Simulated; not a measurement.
**Run report: AlBHCl₃F₂, molecular dynamics (part 1 of 3)**

System: AlBHCl₃F₂.
Method: RKS revPBE/def2-SVP.

It belongs to a series of runs on one base structure; here: dynamics from the highest image of the converged band. Figures and captions count atoms from 1; the log counts them from 0 in places.

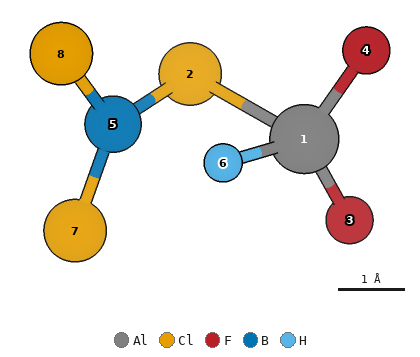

The structure as given in the input (ball-and-stick view, seen at a tilt; atoms are numbered from 1 in the order of the input). Sticks mark near contacts.

## Input file
```yaml
crystal:
  periodic: [false, false, false]
  atoms:
    - { symbol: Al, position_ang: [-1.425094, -0.218273, -0.077835] }
    - { symbol: Cl, position_ang: [0.763145, -1.43576, 0.441053] }
    - { symbol: F, position_ang: [-1.894941, -0.911193, -1.535952] }
    - { symbol: F, position_ang: [-2.338548, -0.549002, 1.294636] }
    - { symbol: B, position_ang: [1.473924, 0.233419, 0.087298] }
    - { symbol: H, position_ang: [-0.553615, 1.123577, -0.121782] }
    - { symbol: Cl, position_ang: [2.013225, 0.553463, -1.544959] }
    - { symbol: Cl, position_ang: [1.961805, 1.203769, 1.457643] }
basis:
  gaussian: { orbitals: def2-SVP }
hamiltonian:
  xc: revpbe
md:
  timestep: 0.5
  n_steps: 200
  ensemble: nve
  temperature: 300.0
  initial_velocities: maxwell_boltzmann
  seed: 7003
```

Command:
```bash
dft run input.yaml --threads 4 --pin off --max-ram 5120MiB --backend cpu --events-out ev --progress --plain --runs-dir out
```

## The program's output
```
Engine: dft, aarch64-unknown-linux-gnu
Functional definition: revPBE
  parameter kappa = 1.245
  parameter beta = 0.06672455060314922
  exchange = pbe_x(kappa = kappa, mu = beta*pi^2/3)
  correlation = pbe_c(beta = beta)
1286 factors; their error is unknown
mean field evaluation 1: about -50264.5923 eV, gradient 5.2e1 eV
mean field evaluation 2: about -50244.7666 eV, gradient 1.2e2 eV
mean field evaluation 4: about -50269.0529 eV, gradient 6.3e0 eV
mean field evaluation 8: about -50269.1624 eV, gradient 1.2e-1 eV
mean field evaluation 16: about -50269.0862 eV, gradient 1.6e-4 eV
mean field -50269.08624147 eV, -1847.3548457634 hartree, gradient 6.0e-5 eV, S^2 0.000000; 0 other end points of the search recorded, 0 dependent functions left out
the calculation of the forces begins
reference -50269.08629268 eV, -1847.3548476457 hartree; 44, 44 occupied and 75, 75 virtual orbitals, 1286 factors
md step     0: t =     0.00 fs  T =   300.0 K  F+E_penalty+E_count = -50269.08624147 eV  E_kin = 0.232668 eV  conserved = -50268.85357347 eV  (27 SCF iters)
these checks for a lower state are left out or cut short: starts, cluster_reference, orbital_swaps, neighbouring_geometries, increment
1286 factors; their error is unknown
mean field -50269.08535729 eV, -1847.3548132707 hartree, gradient 1.1e-5 eV, S^2 0.000000; 0 other end points of the search recorded, 0 dependent functions left out
the calculation of the forces begins
reference -50269.08540853 eV, -1847.3548151537 hartree; 44, 44 occupied and 75, 75 virtual orbitals, 1286 factors
md step     1: t =     0.50 fs  T =   298.9 K  F+E_penalty+E_count = -50269.08535729 eV  E_kin = 0.231786 eV  conserved = -50268.85357143 eV  (29 SCF iters)
[... from here on the SCF iterations and repeated set-up lines of each step are left out, up to the last step ...]
md step     2: t =     1.00 fs  T =   295.8 K  F+E_penalty+E_count = -50269.08293366 eV  E_kin = 0.229374 eV  conserved = -50268.85355933 eV  (29 SCF iters)
md step     3: t =     1.50 fs  T =   290.9 K  F+E_penalty+E_count = -50269.07917392 eV  E_kin = 0.225636 eV  conserved = -50268.85353801 eV  (29 SCF iters)
md step     4: t =     2.00 fs  T =   284.8 K  F+E_penalty+E_count = -50269.07442509 eV  E_kin = 0.220915 eV  conserved = -50268.85350974 eV  (29 SCF iters)
md step     5: t =     2.50 fs  T =   278.1 K  F+E_penalty+E_count = -50269.06914097 eV  E_kin = 0.215662 eV  conserved = -50268.85347858 eV  (29 SCF iters)
md step     6: t =     3.00 fs  T =   271.3 K  F+E_penalty+E_count = -50269.06382192 eV  E_kin = 0.210373 eV  conserved = -50268.85344858 eV  (29 SCF iters)
md step     7: t =     3.50 fs  T =   265.0 K  F+E_penalty+E_count = -50269.05894432 eV  E_kin = 0.205520 eV  conserved = -50268.85342466 eV  (29 SCF iters)
md step     8: t =     4.00 fs  T =   259.8 K  F+E_penalty+E_count = -50269.05488688 eV  E_kin = 0.201476 eV  conserved = -50268.85341062 eV  (29 SCF iters)
md step     9: t =     4.50 fs  T =   255.9 K  F+E_penalty+E_count = -50269.05187215 eV  E_kin = 0.198464 eV  conserved = -50268.85340840 eV  (29 SCF iters)
md step    10: t =     5.00 fs  T =   253.4 K  F+E_penalty+E_count = -50269.04993526 eV  E_kin = 0.196518 eV  conserved = -50268.85341774 eV  (29 SCF iters)
md step    11: t =     5.50 fs  T =   252.1 K  F+E_penalty+E_count = -50269.04892721 eV  E_kin = 0.195491 eV  conserved = -50268.85343660 eV  (29 SCF iters)
md step    12: t =     6.00 fs  T =   251.5 K  F+E_penalty+E_count = -50269.04855001 eV  E_kin = 0.195089 eV  conserved = -50268.85346090 eV  (29 SCF iters)
md step    13: t =     6.50 fs  T =   251.3 K  F+E_penalty+E_count = -50269.04841797 eV  E_kin = 0.194932 eV  conserved = -50268.85348579 eV  (29 SCF iters)
md step    14: t =     7.00 fs  T =   250.9 K  F+E_penalty+E_count = -50269.04813004 eV  E_kin = 0.194623 eV  conserved = -50268.85350735 eV  (29 SCF iters)
md step    15: t =     7.50 fs  T =   249.9 K  F+E_penalty+E_count = -50269.04733670 eV  E_kin = 0.193815 eV  conserved = -50268.85352220 eV  (29 SCF iters)
md step    16: t =     8.00 fs  T =   247.9 K  F+E_penalty+E_count = -50269.04579293 eV  E_kin = 0.192264 eV  conserved = -50268.85352846 eV  (29 SCF iters)
md step    17: t =     8.50 fs  T =   244.8 K  F+E_penalty+E_count = -50269.04338813 eV  E_kin = 0.189862 eV  conserved = -50268.85352577 eV  (29 SCF iters)
md step    18: t =     9.00 fs  T =   240.6 K  F+E_penalty+E_count = -50269.04015246 eV  E_kin = 0.186637 eV  conserved = -50268.85351517 eV  (28 SCF iters)
md step    19: t =     9.50 fs  T =   235.6 K  F+E_penalty+E_count = -50269.03624255 eV  E_kin = 0.182744 eV  conserved = -50268.85349862 eV  (29 SCF iters)
md step    20: t =    10.00 fs  T =   230.1 K  F+E_penalty+E_count = -50269.03191216 eV  E_kin = 0.178434 eV  conserved = -50268.85347840 eV  (29 SCF iters)
md step    21: t =    10.50 fs  T =   224.4 K  F+E_penalty+E_count = -50269.02747523 eV  E_kin = 0.174018 eV  conserved = -50268.85345708 eV  (29 SCF iters)
md step    22: t =    11.00 fs  T =   219.0 K  F+E_penalty+E_count = -50269.02326604 eV  E_kin = 0.169829 eV  conserved = -50268.85343696 eV  (29 SCF iters)
md step    23: t =    11.50 fs  T =   214.3 K  F+E_penalty+E_count = -50269.01960184 eV  E_kin = 0.166182 eV  conserved = -50268.85342008 eV  (23 SCF iters)
md step    24: t =    12.00 fs  T =   210.6 K  F+E_penalty+E_count = -50269.01675056 eV  E_kin = 0.163343 eV  conserved = -50268.85340796 eV  (23 SCF iters)
md step    25: t =    12.50 fs  T =   208.2 K  F+E_penalty+E_count = -50269.01490561 eV  E_kin = 0.161504 eV  conserved = -50268.85340161 eV  (23 SCF iters)
md step    26: t =    13.00 fs  T =   207.3 K  F+E_penalty+E_count = -50269.01416839 eV  E_kin = 0.160767 eV  conserved = -50268.85340166 eV  (23 SCF iters)
md step    27: t =    13.50 fs  T =   207.8 K  F+E_penalty+E_count = -50269.01453849 eV  E_kin = 0.161130 eV  conserved = -50268.85340819 eV  (23 SCF iters)
md step    28: t =    14.00 fs  T =   209.5 K  F+E_penalty+E_count = -50269.01591195 eV  E_kin = 0.162491 eV  conserved = -50268.85342084 eV  (23 SCF iters)
md step    29: t =    14.50 fs  T =   212.3 K  F+E_penalty+E_count = -50269.01808727 eV  E_kin = 0.164649 eV  conserved = -50268.85343876 eV  (23 SCF iters)
md step    30: t =    15.00 fs  T =   215.7 K  F+E_penalty+E_count = -50269.02077913 eV  E_kin = 0.167319 eV  conserved = -50268.85346059 eV  (29 SCF iters)
md step    31: t =    15.50 fs  T =   219.4 K  F+E_penalty+E_count = -50269.02364024 eV  E_kin = 0.170156 eV  conserved = -50268.85348465 eV  (29 SCF iters)
md step    32: t =    16.00 fs  T =   222.8 K  F+E_penalty+E_count = -50269.02629001 eV  E_kin = 0.172781 eV  conserved = -50268.85350868 eV  (30 SCF iters)
md step    33: t =    16.50 fs  T =   225.4 K  F+E_penalty+E_count = -50269.02835039 eV  E_kin = 0.174820 eV  conserved = -50268.85353019 eV  (29 SCF iters)
md step    34: t =    17.00 fs  T =   226.9 K  F+E_penalty+E_count = -50269.02948584 eV  E_kin = 0.175939 eV  conserved = -50268.85354655 eV  (29 SCF iters)
md step    35: t =    17.50 fs  T =   226.8 K  F+E_penalty+E_count = -50269.02944442 eV  E_kin = 0.175889 eV  conserved = -50268.85355536 eV  (29 SCF iters)
md step    36: t =    18.00 fs  T =   225.1 K  F+E_penalty+E_count = -50269.02809509 eV  E_kin = 0.174540 eV  conserved = -50268.85355488 eV  (29 SCF iters)
md step    37: t =    18.50 fs  T =   221.7 K  F+E_penalty+E_count = -50269.02545434 eV  E_kin = 0.171910 eV  conserved = -50268.85354438 eV  (30 SCF iters)
md step    38: t =    19.00 fs  T =   216.8 K  F+E_penalty+E_count = -50269.02169601 eV  E_kin = 0.168171 eV  conserved = -50268.85352465 eV  (29 SCF iters)
md step    39: t =    19.50 fs  T =   211.0 K  F+E_penalty+E_count = -50269.01713810 eV  E_kin = 0.163640 eV  conserved = -50268.85349783 eV  (28 SCF iters)
md step    40: t =    20.00 fs  T =   204.7 K  F+E_penalty+E_count = -50269.01220565 eV  E_kin = 0.158737 eV  conserved = -50268.85346822 eV  (30 SCF iters)
md step    41: t =    20.50 fs  T =   198.5 K  F+E_penalty+E_count = -50269.00736908 eV  E_kin = 0.153929 eV  conserved = -50268.85344020 eV  (31 SCF iters)
md step    42: t =    21.00 fs  T =   193.0 K  F+E_penalty+E_count = -50269.00307142 eV  E_kin = 0.149653 eV  conserved = -50268.85341838 eV  (31 SCF iters)
md step    43: t =    21.50 fs  T =   188.6 K  F+E_penalty+E_count = -50268.99965475 eV  E_kin = 0.146248 eV  conserved = -50268.85340675 eV  (31 SCF iters)
md step    44: t =    22.00 fs  T =   185.5 K  F+E_penalty+E_count = -50268.99730136 eV  E_kin = 0.143894 eV  conserved = -50268.85340720 eV  (31 SCF iters)
md step    45: t =    22.50 fs  T =   183.8 K  F+E_penalty+E_count = -50268.99600452 eV  E_kin = 0.142585 eV  conserved = -50268.85341932 eV  (31 SCF iters)
md step    46: t =    23.00 fs  T =   183.3 K  F+E_penalty+E_count = -50268.99557473 eV  E_kin = 0.142134 eV  conserved = -50268.85344052 eV  (31 SCF iters)
md step    47: t =    23.50 fs  T =   183.4 K  F+E_penalty+E_count = -50268.99567993 eV  E_kin = 0.142213 eV  conserved = -50268.85346659 eV  (31 SCF iters)
md step    48: t =    24.00 fs  T =   183.6 K  F+E_penalty+E_count = -50268.99590990 eV  E_kin = 0.142417 eV  conserved = -50268.85349248 eV  (30 SCF iters)
md step    49: t =    24.50 fs  T =   183.5 K  F+E_penalty+E_count = -50268.99585162 eV  E_kin = 0.142337 eV  conserved = -50268.85351433 eV  (30 SCF iters)
md step    50: t =    25.00 fs  T =   182.6 K  F+E_penalty+E_count = -50268.99515591 eV  E_kin = 0.141628 eV  conserved = -50268.85352809 eV  (29 SCF iters)
md step    51: t =    25.50 fs  T =   180.6 K  F+E_penalty+E_count = -50268.99359203 eV  E_kin = 0.140059 eV  conserved = -50268.85353318 eV  (30 SCF iters)
md step    52: t =    26.00 fs  T =   177.3 K  F+E_penalty+E_count = -50268.99107151 eV  E_kin = 0.137543 eV  conserved = -50268.85352896 eV  (29 SCF iters)
md step    53: t =    26.50 fs  T =   173.0 K  F+E_penalty+E_count = -50268.98765328 eV  E_kin = 0.134137 eV  conserved = -50268.85351674 eV  (29 SCF iters)
md step    54: t =    27.00 fs  T =   167.7 K  F+E_penalty+E_count = -50268.98352485 eV  E_kin = 0.130026 eV  conserved = -50268.85349845 eV  (29 SCF iters)
md step    55: t =    27.50 fs  T =   161.8 K  F+E_penalty+E_count = -50268.97897051 eV  E_kin = 0.125494 eV  conserved = -50268.85347673 eV  (29 SCF iters)
md step    56: t =    28.00 fs  T =   155.9 K  F+E_penalty+E_count = -50268.97433106 eV  E_kin = 0.120877 eV  conserved = -50268.85345418 eV  (23 SCF iters)
md step    57: t =    28.50 fs  T =   150.3 K  F+E_penalty+E_count = -50268.96996232 eV  E_kin = 0.116529 eV  conserved = -50268.85343298 eV  (23 SCF iters)
md step    58: t =    29.00 fs  T =   145.4 K  F+E_penalty+E_count = -50268.96619753 eV  E_kin = 0.112782 eV  conserved = -50268.85341558 eV  (23 SCF iters)
md step    59: t =    29.50 fs  T =   141.7 K  F+E_penalty+E_count = -50268.96331351 eV  E_kin = 0.109910 eV  conserved = -50268.85340329 eV  (28 SCF iters)
md step    60: t =    30.00 fs  T =   139.4 K  F+E_penalty+E_count = -50268.96150673 eV  E_kin = 0.108109 eV  conserved = -50268.85339735 eV  (23 SCF iters)
md step    61: t =    30.50 fs  T =   138.6 K  F+E_penalty+E_count = -50268.96087521 eV  E_kin = 0.107477 eV  conserved = -50268.85339784 eV  (25 SCF iters)
md step    62: t =    31.00 fs  T =   139.3 K  F+E_penalty+E_count = -50268.96141116 eV  E_kin = 0.108006 eV  conserved = -50268.85340507 eV  (24 SCF iters)
md step    63: t =    31.50 fs  T =   141.3 K  F+E_penalty+E_count = -50268.96299944 eV  E_kin = 0.109581 eV  conserved = -50268.85341851 eV  (24 SCF iters)
md step    64: t =    32.00 fs  T =   144.4 K  F+E_penalty+E_count = -50268.96542565 eV  E_kin = 0.111988 eV  conserved = -50268.85343721 eV  (24 SCF iters)
md step    65: t =    32.50 fs  T =   148.2 K  F+E_penalty+E_count = -50268.96839253 eV  E_kin = 0.114932 eV  conserved = -50268.85346018 eV  (24 SCF iters)
md step    66: t =    33.00 fs  T =   152.2 K  F+E_penalty+E_count = -50268.97154247 eV  E_kin = 0.118058 eV  conserved = -50268.85348469 eV  (25 SCF iters)
md step    67: t =    33.50 fs  T =   156.0 K  F+E_penalty+E_count = -50268.97449167 eV  E_kin = 0.120983 eV  conserved = -50268.85350853 eV  (31 SCF iters)
md step    68: t =    34.00 fs  T =   159.0 K  F+E_penalty+E_count = -50268.97686777 eV  E_kin = 0.123339 eV  conserved = -50268.85352919 eV  (31 SCF iters)
md step    69: t =    34.50 fs  T =   160.9 K  F+E_penalty+E_count = -50268.97835220 eV  E_kin = 0.124808 eV  conserved = -50268.85354391 eV  (31 SCF iters)
md step    70: t =    35.00 fs  T =   161.4 K  F+E_penalty+E_count = -50268.97872299 eV  E_kin = 0.125173 eV  conserved = -50268.85355025 eV  (31 SCF iters)
md step    71: t =    35.50 fs  T =   160.3 K  F+E_penalty+E_count = -50268.97789157 eV  E_kin = 0.124345 eV  conserved = -50268.85354680 eV  (31 SCF iters)
md step    72: t =    36.00 fs  T =   157.8 K  F+E_penalty+E_count = -50268.97592582 eV  E_kin = 0.122393 eV  conserved = -50268.85353304 eV  (31 SCF iters)
md step    73: t =    36.50 fs  T =   154.1 K  F+E_penalty+E_count = -50268.97305434 eV  E_kin = 0.119544 eV  conserved = -50268.85351045 eV  (31 SCF iters)
md step    74: t =    37.00 fs  T =   149.8 K  F+E_penalty+E_count = -50268.96964444 eV  E_kin = 0.116162 eV  conserved = -50268.85348216 eV  (31 SCF iters)
md step    75: t =    37.50 fs  T =   145.3 K  F+E_penalty+E_count = -50268.96615353 eV  E_kin = 0.112701 eV  conserved = -50268.85345204 eV  (30 SCF iters)
md step    76: t =    38.00 fs  T =   141.4 K  F+E_penalty+E_count = -50268.96306134 eV  E_kin = 0.109636 eV  conserved = -50268.85342544 eV  (24 SCF iters)
md step    77: t =    38.50 fs  T =   138.5 K  F+E_penalty+E_count = -50268.96078939 eV  E_kin = 0.107382 eV  conserved = -50268.85340717 eV  (25 SCF iters)
md step    78: t =    39.00 fs  T =   137.0 K  F+E_penalty+E_count = -50268.95962678 eV  E_kin = 0.106226 eV  conserved = -50268.85340056 eV  (25 SCF iters)
md step    79: t =    39.50 fs  T =   137.0 K  F+E_penalty+E_count = -50268.95967775 eV  E_kin = 0.106271 eV  conserved = -50268.85340681 eV  (25 SCF iters)
md step    80: t =    40.00 fs  T =   138.5 K  F+E_penalty+E_count = -50268.96084303 eV  E_kin = 0.107418 eV  conserved = -50268.85342468 eV  (29 SCF iters)
md step    81: t =    40.50 fs  T =   141.0 K  F+E_penalty+E_count = -50268.96283973 eV  E_kin = 0.109389 eV  conserved = -50268.85345072 eV  (24 SCF iters)
md step    82: t =    41.00 fs  T =   144.1 K  F+E_penalty+E_count = -50268.96525505 eV  E_kin = 0.111775 eV  conserved = -50268.85348010 eV  (24 SCF iters)
md step    83: t =    41.50 fs  T =   147.1 K  F+E_penalty+E_count = -50268.96762098 eV  E_kin = 0.114113 eV  conserved = -50268.85350748 eV  (30 SCF iters)
md step    84: t =    42.00 fs  T =   149.5 K  F+E_penalty+E_count = -50268.96949467 eV  E_kin = 0.115966 eV  conserved = -50268.85352900 eV  (30 SCF iters)
md step    85: t =    42.50 fs  T =   150.8 K  F+E_penalty+E_count = -50268.97052570 eV  E_kin = 0.116984 eV  conserved = -50268.85354160 eV  (30 SCF iters)
md step    86: t =    43.00 fs  T =   150.8 K  F+E_penalty+E_count = -50268.97050351 eV  E_kin = 0.116960 eV  conserved = -50268.85354390 eV  (30 SCF iters)
md step    87: t =    43.50 fs  T =   149.4 K  F+E_penalty+E_count = -50268.96937782 eV  E_kin = 0.115841 eV  conserved = -50268.85353645 eV  (30 SCF iters)
md step    88: t =    44.00 fs  T =   146.6 K  F+E_penalty+E_count = -50268.96725309 eV  E_kin = 0.113732 eV  conserved = -50268.85352093 eV  (30 SCF iters)
md step    89: t =    44.50 fs  T =   142.9 K  F+E_penalty+E_count = -50268.96436335 eV  E_kin = 0.110864 eV  conserved = -50268.85349981 eV  (30 SCF iters)
md step    90: t =    45.00 fs  T =   138.7 K  F+E_penalty+E_count = -50268.96103404 eV  E_kin = 0.107558 eV  conserved = -50268.85347589 eV  (24 SCF iters)
```

Run time: the revPBE/def2-SVP dynamics run behind this (8 atoms in its input) took 7.5 min of wall time on 4 threads of Arm Neoverse N1, with a peak memory of 0.18 GiB. The host was shared, so the time is rough. The program was a development build.
